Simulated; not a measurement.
# H-type MoTe2 bilayer (3R stacking) in a perpendicular field

Wanted: the out-of-plane response of the H-type MoTe2 bilayer (3R stacking). A positive field points along +c.

Method: plane-wave DFT, PBE-D3(BJ), built-in PAW.

## (1) Set-up

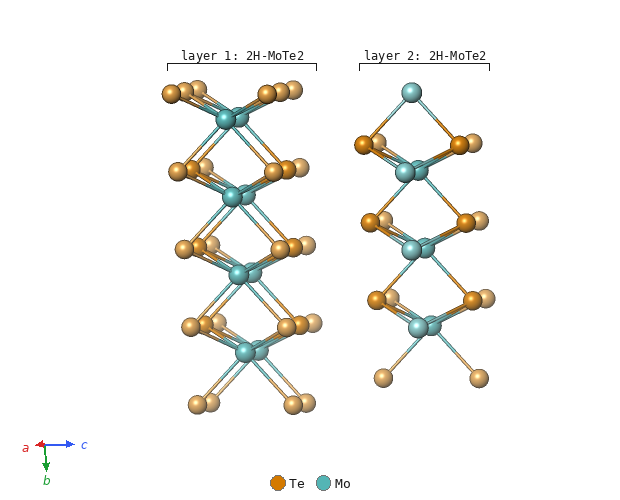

The cell as given, from the side, with the c axis across the page (tellurium orange, molybdenum teal). 1×3×1 cells are drawn. Some periodic images of atoms are drawn too.

The cell holds 6 atoms: 4 Te and 2 Mo. Its edges and angles: a = 3.550 Å, b = 3.550 Å, c = 52.648 Å, α = 90.0°, β = 90.0°, γ = 120.0°. Regions: layer 1: 2H-MoTe2, 3 atoms (2 Te and 1 Mo); layer 2: 2H-MoTe2, 3 atoms (2 Te and 1 Mo). Vacuum lies along c.

## (2) Relaxing the slab

The starting cell is a guess, so the in-plane lattice and the atoms are relaxed first, with the slab cut off from its images along the normal.

Contents of input.yaml:

```yaml
crystal:
  lattice:
    - [3.55, 0.0, 0.0]
    - [-1.775, 3.0743901834, 0.0]
    - [0.0, 0.0, 52.6482052597]
  atoms:
    - { symbol: Te, position: [0.3333333333, 0.6666666667, 0.3969745958] }
    - { symbol: Mo, position: [0.0, 0.0, 0.432817248] }
    - { symbol: Te, position: [0.3333333333, 0.6666666667, 0.4686599003] }
    - { symbol: Te, position: [0.6666666667, 0.3333333333, 0.5313400997] }
    - { symbol: Mo, position: [0.3333333333, 0.6666666667, 0.567182752] }
    - { symbol: Te, position: [0.6666666667, 0.3333333333, 0.6030254042] }
  periodic: [true, true, false]
kpoints:
  mp_grid: { grid: [12, 12, 1] }
hamiltonian:
  xc: pbe
  dispersion: d3bj
scf:
  occupations: { method: fermi_dirac, width: 0.05 }
  convergence: { dr2_threshold: 1.0e-09 }
relax:
  f_tol: 0.004
  max_steps: 90
  cell: {}
output:
  write_potential: true
  write_density: true
  volumetric_format: npy
```

Started as:

```bash
$ dft run input.yaml --threads 4 --pin off --max-ram 8192MiB --backend cpu --events-out ev --progress --plain --runs-dir out
```

Numbers of over 12 decimals in the logs are rounded to 6 here.

Log:

```text
Warning: relax.cell: scf.convergence.dr2_threshold = 1e-9 eV is looser than the 1.38042845272e-10 eV advised for a relaxation that steers and ends on the stress (1e-10 eV for each atom of the cell: 6, times the square of relax.cell.stress_2d_tol = 0.05 N/m over 20.8 Å (the atoms' height at the walk's start and 5 Å past either face), 2.398e-2 GPa, over a crystal's default 0.05). What an SCF threshold leaves in a stress goes as its square root, and in the free energy as the threshold itself, and one threshold admits the most on a small cell: [figures from the program's tests cut] Set scf.convergence.dr2_threshold to 1.38042845272e-10 eV or tighter. [rest of the remark cut]
Engine: dft, x86_64-unknown-linux-gnu
Pseudopotentials: kind: paw
Pseudopotential: Te, paw, valence charge 16, recommended cutoff 420 eV (normal), Te.paw
Pseudopotential: Mo, paw, valence charge 14, recommended cutoff 420 eV (normal), Mo.paw
Functional definition: PBE
  parameter kappa = 0.804
  parameter beta = 0.066725
  exchange = pbe_x(kappa = kappa, mu = beta*pi^2/3)
  correlation = pbe_c(beta = beta)
Crystal: 6 atoms, lattice volume = 574.607 Å³
Basis set: ecut = 420 eV, 11101 PW (Γ), exchange–correlation on 48×48×720 points (8 copies of the dense FFT grid, shifted against one another)
Bands: 56, of which v1, the nominal top of the filled ones, is band 46 counted from 1 (45 counted from 0)
Symmetry: 6 space group operations
Space group: P3m1 (ITA 156), of the structure as read, at distance tolerance 8.3e-5 Å
k-points: 19 of 144 (time reversal used)
Non-local potential: Te, projectors of the file, l = 0: 2, l = 1: 2, l = 2: 2, l = 3: 2
Non-local potential: Mo, projectors of the file, l = 0: 3, l = 1: 2, l = 2: 2, l = 3: 1
PAW form: soft (Blöchl's): semilocal exchange-correlation on the pseudo side does not see the compensation charge
PAW one-centre angular grid: Te, 590 points (default); XC on 64 Gauss nodes
PAW one-centre angular grid: Mo, 590 points (default); XC on 64 Gauss nodes
Initial density: superposition of atomic densities (neutral atoms: chi_scale 0, normalization atom), corrected by the library's trained network
Initial wavefunctions: pseudopotential atomic-orbital guess
Functional: x = pbe(κ = 0.804, μ = 0.219515), c = pbe(β = 0.066725)
SCF iter   1: F=—  HF=-37835.971688 eV  |F-HF|=—  |Δ(HF+E_count)|=         —  Δρ=2.48e-3  dr2=1.14e-1  ethr=1.77e-3  ⟨swp⟩=17.7  Hψ=6938  notcnv=0  defer=1
preconditioner: auto → Resta (q_TF=auto, 2.010 Å⁻¹)  ε∞=2.8  [insulator: Δε(μ)=0.904 eV  Ē_g=7.002 eV  σ=0.050 eV  W_gap=1.00  n_scr=32 (ndim 8)  ℏωp=9.3 eV  f_vac=0.718  D(μ)=0.00/eV (n_scr^D=0)  ε∞_Penn≈2.8  vacuum switching on, ρ_ref=3.6e-3 e/Å³]
SCF iter   2: F=—  HF=-37835.995889 eV  |F-HF|=—  |Δ(HF+E_count)|=   2.42e-2  Δρ=2.10e-3  dr2=3.14e-1  ethr=1.24e-4  ⟨swp⟩=4.2  Hψ=2320  notcnv=0  defer=36
SCF iter   3: F=—  HF=-37835.975298 eV  |F-HF|=—  |Δ(HF+E_count)|=   2.06e-2  Δρ=1.02e-3  dr2=5.26e-3  ethr=1.24e-4  ⟨swp⟩=3.7  Hψ=1663  notcnv=0  defer=36
SCF iter   4: F=—  HF=-37835.977800 eV  |F-HF|=—  |Δ(HF+E_count)|=   2.50e-3  Δρ=1.42e-4  dr2=3.54e-4  ethr=5.72e-6  ⟨swp⟩=3.1  Hψ=1631  notcnv=0  defer=36
SCF iter   5: F=—  HF=-37835.977851 eV  |F-HF|=—  |Δ(HF+E_count)|=   5.08e-5  Δρ=1.08e-4  dr2=8.43e-4  ethr=3.84e-7  ⟨swp⟩=3.5  Hψ=1734  notcnv=0  defer=36
SCF iter   6: F=—  HF=-37835.977807 eV  |F-HF|=—  |Δ(HF+E_count)|=   4.44e-5  Δρ=4.03e-5  dr2=3.52e-5  ethr=3.84e-7  ⟨swp⟩=2.7  Hψ=1395  notcnv=0  defer=36
SCF iter   7: F=—  HF=-37835.977819 eV  |F-HF|=—  |Δ(HF+E_count)|=   1.28e-5  Δρ=5.56e-5  dr2=6.63e-5  ethr=3.83e-8  ⟨swp⟩=3.4  Hψ=2153  notcnv=0  defer=36
SCF iter   8: F=—  HF=-37835.977813 eV  |F-HF|=—  |Δ(HF+E_count)|=   6.24e-6  Δρ=9.05e-6  dr2=5.81e-7  ethr=3.83e-8  ⟨swp⟩=2.7  Hψ=1353  notcnv=0  defer=36
SCF iter   9: F=—  HF=-37835.977880 eV  |F-HF|=—  |Δ(HF+E_count)|=   6.72e-5  Δρ=2.64e-6  dr2=1.42e-7  ethr=6.31e-10  ⟨swp⟩=3.7  Hψ=2305  notcnv=0  defer=36
SCF iter  10: F=—  HF=-37835.977880 eV  |F-HF|=—  |Δ(HF+E_count)|=   5.36e-8  Δρ=2.96e-6  dr2=2.41e-7  ethr=1.54e-10  ⟨swp⟩=3.2  Hψ=1996  notcnv=0  defer=36
SCF iter  11: F=—  HF=-37835.977880 eV  |F-HF|=—  |Δ(HF+E_count)|=   2.05e-8  Δρ=1.20e-6  dr2=2.40e-8  ethr=1.54e-10  ⟨swp⟩=2.8  Hψ=1373  notcnv=0  defer=36
SCF iter  12: F=—  HF=-37835.977880 eV  |F-HF|=—  |Δ(HF+E_count)|=   3.47e-9  Δρ=4.82e-7  dr2=1.75e-9  ethr=2.61e-11  ⟨swp⟩=2.6  Hψ=1435  notcnv=0  defer=36
SCF iter  13: F=—  HF=-37835.977880 eV  |F-HF|=—  |Δ(HF+E_count)|=   1.82e-9  Δρ=1.63e-7  dr2=1.32e-9  ethr=1.09e-12  ⟨swp⟩=12.1  Hψ=7259  notcnv=0
SCF iter  14: F=-37835.977880 eV  HF=-37835.977880 eV  |F-HF|=0.00e0  |Δ(HF+E_count)|=  6.55e-11  Δρ=1.21e-7  dr2=4.72e-10  ethr=1.09e-12  ⟨swp⟩=9.9  Hψ=5511  notcnv=0
SCF 1 converged in 14 iterations: F = -37835.977880 eV  dr2 = 4.72e-10
  greatest PAW one-centre occupation: 0.998 electrons in one spin orbital (limit 2), on the Mo atom at site 4 (counted from 0), in its partial waves of l = 0
relax step   1: F+E_penalty+E_count = -37835.97788024 eV  Δ(F+E_penalty+E_count) = +0.000e0 eV  max|allowed force component| = 1.085e0 eV/Å  Δτ_max = 0.0000 Å  P = -6.765 N/m  Ω = 574.607 Å³  fix = [c, alpha, beta]  reactions: c -0.000 N/m  (14 SCF iters, accepted)
Crystal: 6 atoms, lattice volume = 563.089 Å³
Basis set: ecut = 420 eV, 10981 PW (Γ), exchange–correlation on 48×48×720 points (8 copies of the dense FFT grid, shifted against one another)
Initial density: handed on by an earlier stage of this run
Initial wavefunctions: those handed on with the density
iter 1 solved again at ethr=6.33e-4 eV; its pass at ethr=3.10e-3 eV (dr2=5.82e-1 eV) is discarded
SCF iter   1: F=—  HF=-37835.860852 eV  |F-HF|=—  |Δ(HF+E_count)|=         —  Δρ=7.59e-3  dr2=5.90e-1  ethr=6.33e-4  ⟨swp⟩=2.5  Hψ=7724  notcnv=0
preconditioner: auto → Resta (q_TF=auto, 2.017 Å⁻¹)  ε∞=2.5  [insulator: Δε(μ)=0.616 eV  Ē_g=7.561 eV  σ=0.050 eV  W_gap=1.00  n_scr=32 (ndim 8)  ℏωp=9.4 eV  f_vac=0.726  D(μ)=0.00/eV (n_scr^D=0)  ε∞_Penn≈2.5  vacuum switching on, ρ_ref=4.1e-3 e/Å³]
SCF iter   2: F=—  HF=-37835.872111 eV  |F-HF|=—  |Δ(HF+E_count)|=   1.13e-2  Δρ=6.76e-3  dr2=7.53e-1  ethr=6.33e-4  ⟨swp⟩=4.2  Hψ=1944  notcnv=0
SCF iter   3: F=—  HF=-37835.780244 eV  |F-HF|=—  |Δ(HF+E_count)|=   9.19e-2  Δρ=2.39e-3  dr2=2.37e-2  ethr=6.33e-4  ⟨swp⟩=3.2  Hψ=1818  notcnv=0  defer=40
SCF iter   4: F=—  HF=-37835.776847 eV  |F-HF|=—  |Δ(HF+E_count)|=   3.40e-3  Δρ=4.74e-4  dr2=3.58e-3  ethr=2.57e-5  ⟨swp⟩=3.6  Hψ=2063  notcnv=0  defer=40
[...]
SCF iter   9: F=—  HF=-37836.192678 eV  |F-HF|=—  |Δ(HF+E_count)|=   2.95e-6  Δρ=9.10e-6  dr2=1.33e-6  ethr=1.65e-8  ⟨swp⟩=2.4  Hψ=1358  notcnv=0  defer=19
SCF iter  10: F=—  HF=-37836.192746 eV  |F-HF|=—  |Δ(HF+E_count)|=   6.87e-5  Δρ=5.08e-6  dr2=5.01e-7  ethr=1.45e-9  ⟨swp⟩=3.4  Hψ=2053  notcnv=0  defer=23
SCF iter  11: F=—  HF=-37836.192746 eV  |F-HF|=—  |Δ(HF+E_count)|=   2.27e-9  Δρ=3.63e-6  dr2=1.74e-7  ethr=5.44e-10  ⟨swp⟩=2.6  Hψ=1363  notcnv=0  defer=23
SCF iter  12: F=—  HF=-37836.192746 eV  |F-HF|=—  |Δ(HF+E_count)|=   2.99e-9  Δρ=7.41e-7  dr2=6.18e-9  ethr=1.90e-10  ⟨swp⟩=3.2  Hψ=1645  notcnv=0  defer=23
SCF iter  13: F=-37836.192746 eV  HF=-37836.192746 eV  |F-HF|=2.97e-9  |Δ(HF+E_count)|=   3.30e-9  Δρ=3.43e-7  dr2=5.45e-10  ethr=1.09e-12  ⟨swp⟩=11.1  Hψ=8721  notcnv=0
SCF 3 converged in 13 iterations: F = -37836.192746 eV  dr2 = 5.45e-10
relax step   3: F+E_penalty+E_count = -37836.19274641 eV  Δ(F+E_penalty+E_count) = -2.149e-1 eV  max|allowed force component| = 2.365e-1 eV/Å  Δτ_max = 0.0968 Å  P = -1.126 N/m  Ω = 560.523 Å³  energy of the carried Pulay correction = +6.889e-4 eV  fix = [c, alpha, beta]  reactions: c -0.000 N/m  (13 SCF iters, accepted)
[...]
relax step   4: F+E_penalty+E_count = -37836.20372263 eV  Δ(F+E_penalty+E_count) = -1.098e-2 eV  max|allowed force component| = 2.709e-2 eV/Å  Δτ_max = 0.0963 Å  P = +0.210 N/m  Ω = 559.593 Å³  energy of the carried Pulay correction = +7.350e-4 eV  fix = [c, alpha, beta]  reactions: c +0.000 N/m  (13 SCF iters, accepted)
[...]
relax step   5: F+E_penalty+E_count = -37836.20363711 eV  Δ(F+E_penalty+E_count) = +8.552e-5 eV  max|allowed force component| = 4.282e-2 eV/Å  Δτ_max = 0.0307 Å  P = +0.039 N/m  Ω = 560.342 Å³  energy of the carried Pulay correction = +6.979e-4 eV  fix = [c, alpha, beta]  (12 SCF iters, rejected (line search))
[...]
relax step   6: F+E_penalty+E_count = -37836.20403803 eV  Δ(F+E_penalty+E_count) = -3.154e-4 eV  max|allowed force component| = 2.024e-3 eV/Å  Δτ_max = 0.0127 Å  P = +0.025 N/m  Ω = 560.111 Å³  energy of the carried Pulay correction = +7.093e-4 eV  fix = [c, alpha, beta]  reactions: c +0.000 N/m  (11 SCF iters, accepted)
Initial wavefunctions: pseudopotential atomic-orbital guess (no wavefunctions were taken with the density)
iter 1 solved again at ethr=8.51e-8 eV; its pass at ethr=3.10e-3 eV (dr2=7.83e-5 eV) is discarded
SCF iter   1: F=—  HF=-37836.203275 eV  |F-HF|=—  |Δ(HF+E_count)|=         —  Δρ=1.78e-5  dr2=2.50e-7  ethr=8.51e-8  ⟨swp⟩=7.1  Hψ=12091  notcnv=0
preconditioner: auto → Resta (q_TF=auto, 2.019 Å⁻¹)  ε∞=2.6  [insulator: Δε(μ)=0.899 eV  Ē_g=7.337 eV  σ=0.050 eV  W_gap=1.00  n_scr=32 (ndim 8)  ℏωp=9.4 eV  f_vac=0.724  D(μ)=0.00/eV (n_scr^D=0)  ε∞_Penn≈2.6  vacuum switching on, ρ_ref=3.9e-3 e/Å³]
SCF iter   2: F=—  HF=-37836.203284 eV  |F-HF|=—  |Δ(HF+E_count)|=   8.42e-6  Δρ=8.82e-6  dr2=6.60e-8  ethr=2.72e-10  ⟨swp⟩=4.4  Hψ=2978  notcnv=0
SCF iter   3: F=—  HF=-37836.203284 eV  |F-HF|=—  |Δ(HF+E_count)|=   1.10e-7  Δρ=2.76e-6  dr2=1.45e-7  ethr=7.17e-11  ⟨swp⟩=2.9  Hψ=2103  notcnv=0
SCF iter   4: F=—  HF=-37836.203284 eV  |F-HF|=—  |Δ(HF+E_count)|=   1.03e-8  Δρ=1.35e-6  dr2=1.89e-8  ethr=7.17e-11  ⟨swp⟩=3.0  Hψ=1678  notcnv=0
SCF iter   5: F=—  HF=-37836.203284 eV  |F-HF|=—  |Δ(HF+E_count)|=   2.36e-9  Δρ=5.89e-7  dr2=9.17e-9  ethr=2.06e-11  ⟨swp⟩=2.8  Hψ=1435  notcnv=0
SCF iter   6: F=-37836.203284 eV  HF=-37836.203284 eV  |F-HF|=1.51e-9  |Δ(HF+E_count)|=   1.14e-9  Δρ=1.92e-7  dr2=1.89e-10  ethr=1.09e-12  ⟨swp⟩=15.9  Hψ=9177  notcnv=0
SCF 7 converged in 6 iterations: F = -37836.203284 eV  dr2 = 1.89e-10
relax step   7: F+E_penalty+E_count = -37836.20328388 eV  Δ(F+E_penalty+E_count) = +7.541e-4 eV  max|allowed force component| = 2.019e-3 eV/Å  Δτ_max = 0.0000 Å  P = +0.028 N/m  Ω = 560.111 Å³  fix = [c, alpha, beta]  reactions: c +0.000 N/m  stress off target by 2.80e-2 N/m on what of the cell is left free  SCF on the basis re-selected at this cell (its energy is not comparable with the rows above)  (6 SCF iters)
basis re-selected at this cell: Δ(F+E_penalty+E_count) = +7.541e-4 eV, ΔP = +0.003 N/m vs the last step (what re-selecting the basis moved, of the pressure what is left beyond the Pulay correction that the steps carried, after the strain that the cell walked since its last selection, with what the two solves' SCF thresholds leave and, on support functions, any second-order correction that the steps lacked; it is no m [...]
WARN: The output density's exchange-correlation potential varies sharply where the density is thin. Do not read a vacuum level from v_tot or v_xc, or from such a field of the output density. On a cell that repeats whose density bears no net charge and no dipole along the vacuum's axis use v_es (v_loc + v_h of the components); under efield.dipole_correction with no amplitude use v_es + v_field, which holds any externa [...]
SCF converged after 6 iterations
Free energy (F): -37836.203284 eV
Harris-Foulkes:  -37836.203284 eV  (|F-HF|=1.51e-9)
Internal energy: -37836.203268 eV  (E = F + TS)
E sigma→0 (E₀):  -37836.203276 eV
Entropy (-TS):   -0.000015 eV (-0.003 meV/atom)
Fermi energy:    -4.242395 eV
--- Per-component energies (eV) ---
  E_band       = -2722.081531
  E_kinetic    = 1609.620591
  E_local      = -640786.996093  (includes V_loc(G=0)·N_el)
  E_nonlocal   = -952.624022
  E_hartree    = 320047.729661
  E_xc         = -865.950161
  E_vxc        = -877.140996  (∫ρ·V_xc dr)
  E_paw        = -25053.946252  (= ΣΔE_a)
  E_vpaw       = -1810.398858  (= ΣTr[D̂ρ^β])
  E_aug_tail   = -0.000614  (compensation charges beyond the density's cutoff)
  E_ewald      = 308168.802207
  E_disp       = -2.838585  (pairwise vdW)
  E_smearing   = -0.000015  (= −TS)
  E_closure    = 0.000000  (closes the sum)
  Σ components = -37836.203284   (vs F -37836.203284, Δ=0.00e0)
--- Forces (eV/Å), atoms counted from 1 ---
  atom   1  Te     0.00000000     0.00000000    -0.00102050
  atom   2  Mo     0.00000000    -0.00000000    -0.00201875
  atom   3  Te    -0.00000000     0.00000000     0.00001917
  atom   4  Te    -0.00000000     0.00000000     0.00053731
  atom   5  Mo     0.00000000    -0.00000000     0.00121708
  atom   6  Te    -0.00000000     0.00000000     0.00126725
  max |Σ_I F_I| component: 1.56e-6 eV/Å
--- 2D stress c σ (N/m, compression-positive) ---
        0.027990       0.000000       0.000000
        0.000000       0.027990       0.000000
        0.000000       0.000000       0.000000
  P = ½ c Tr σ = 0.0280 N/m
--- Band table (eV; the first three rows and the last of 19) ---
  k-point 0: bands = [... 42 lower, -5.6303, -5.6303, -5.5484, -4.6600, -1.7689, -1.7689, -1.6097, -1.6097, ... 6 higher]
  k-point 1: bands = [... 42 lower, -5.7151, -5.5657, -5.4851, -4.6958, -2.1535, -2.0348, -1.9518, -1.8454, ... 6 higher]
  k-point 2: bands = [... 42 lower, -5.8944, -5.5941, -5.5142, -5.0019, -2.8915, -2.7278, -2.6087, -2.3724, ... 6 higher]
  k-point 18: bands = [... 42 lower, -6.7296, -6.5856, -4.8834, -4.7874, -3.6872, -3.6296, -3.1083, -3.0457, ... 6 higher]
  the weakly bound empty levels are not read free of the cell's end (no_gap_told)
--- Relaxed structure (6 steps of the walk, 4 accepted, 1 SCFs on fresh bases) ---
  F+E_penalty+E_count = -37836.20328388 eV   max|allowed force component| = 2.019e-3 eV/Å   (the final SCF, on the basis selected at the relaxed cell)
  cell:  # Å, volume = 560.1107 Å³
    - [3.504934, -1.667777226530868e-18, 0]
    - [-1.752467, 3.035362, 0]
    - [0, 0, 52.6482052597]
  atoms:
    - { symbol: Te, position: [0.333333, 0.666667, 0.400394] }
    - { symbol: Mo, position: [-1.508044844604092e-17, -2.4671622769088904e-17, 0.434896] }
    - { symbol: Te, position: [0.333333, 0.666667, 0.469311] }
    - { symbol: Te, position: [0.666667, 0.333333, 0.530655] }
    - { symbol: Mo, position: [0.333333, 0.666667, 0.565148] }
    - { symbol: Te, position: [0.666667, 0.333333, 0.599596] }
```

Run time: 4 min. Hardware: 4 threads of Intel Xeon at 2.50GHz (Skylake/Cascade Lake), shared host; peak memory 1.3 GiB.

The steps of the relaxation:

```tsv
step	energy less that of the first step (eV)	largest force component (eV/Å)	volume (Å³)
1	0.0000	1.0852	574.61
2	0.2011	1.9698	563.09
3	-0.2149	0.2365	560.52
4	-0.2258	0.0271	559.59
5	-0.2258	0.0428	560.34
6	-0.2262	0.0020	560.11
7*	-0.2254	0.0020	560.11
```

Relaxation steps marked * repeat the geometry before them on a plane-wave basis chosen anew for their cell, so energy and pressure can jump there. Relaxation steps 2, 5 were tried and not accepted.

The run keeps the 6 symmetry operations that it works with, so distortions that break them were not tested.

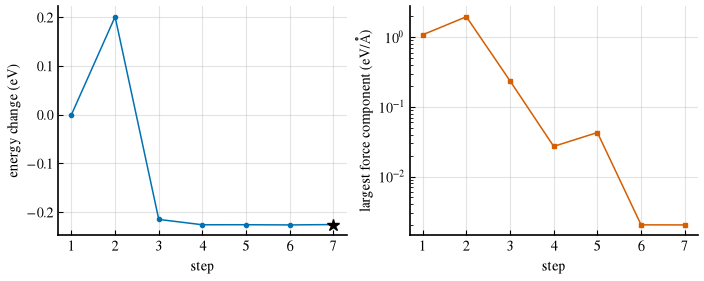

Energy and largest force along the relaxation. Stars mark steps on a basis chosen anew.

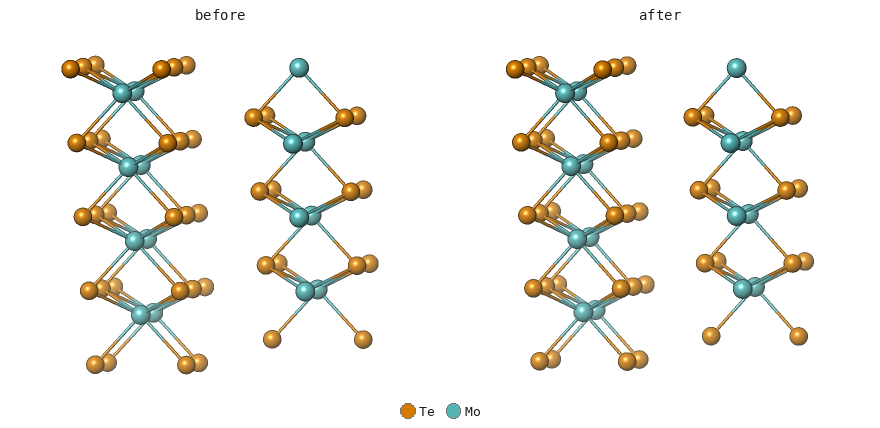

The structure before and after the relaxation, drawn at the same scale.

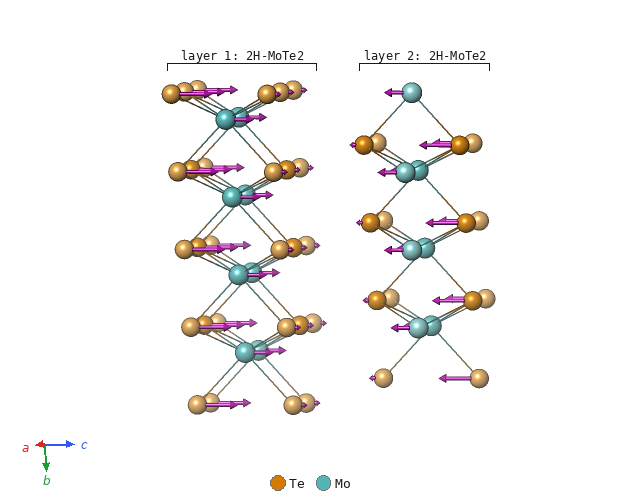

Displacements in the relaxation, exaggerated, measured against the changing cell; the longest in the cell stands for 0.18 Å. 1×3×1 cells are drawn. Some periodic images of atoms are drawn too.

```tsv
cell as run	before	after	change
a (Å)	3.550	3.505	-1.3 %
b (Å)	3.550	3.505	-1.3 %
```

The atoms that moved most (Å, along periodic axes as changes of fractional coordinates times the final cell, across vacuum about the mean position):

```tsv
atom	dx	dy	dz	length
Te6	0.000	0.000	-0.181	0.181
Te1	0.000	0.000	0.180	0.180
Mo2	0.000	0.000	0.109	0.109
Mo5	0.000	0.000	-0.107	0.107
Te4	0.000	0.000	-0.036	0.036
Te3	0.000	0.000	0.034	0.034
```

Final coordinates:

```xyz
6
Lattice="3.5049 0.0000 0.0000 -1.7525 3.0354 0.0000 0.0000 0.0000 52.6482" Properties=species:S:1:pos:R:3
Te    0.0000    2.0236   21.0800
Mo    0.0000    0.0000   22.8965
Te    0.0000    2.0236   24.7084
Te    1.7525    1.0118   27.9380
Mo    0.0000    2.0236   29.7540
Te    1.7525    1.0118   31.5676
```

The lattice constant a goes from 3.550 to 3.505 Å.

(Continued in part 2 of 3.)

[Logs are printed without paths, hosts, clocks, repeated set-up lines and the standing remarks that a program may print on its own settings, such as how far it seeks lower states.]

[Hosts, paths, dates, database ids (printed as entryN), source tags and the programs' standing remarks are cut or masked in the printed files.]

[Maps of the electrostatic potential energy from the program leave out the sawtooth potential of an applied field or a dipole correction, so their vacuum need not be flat; planar profiles and work functions include it.]
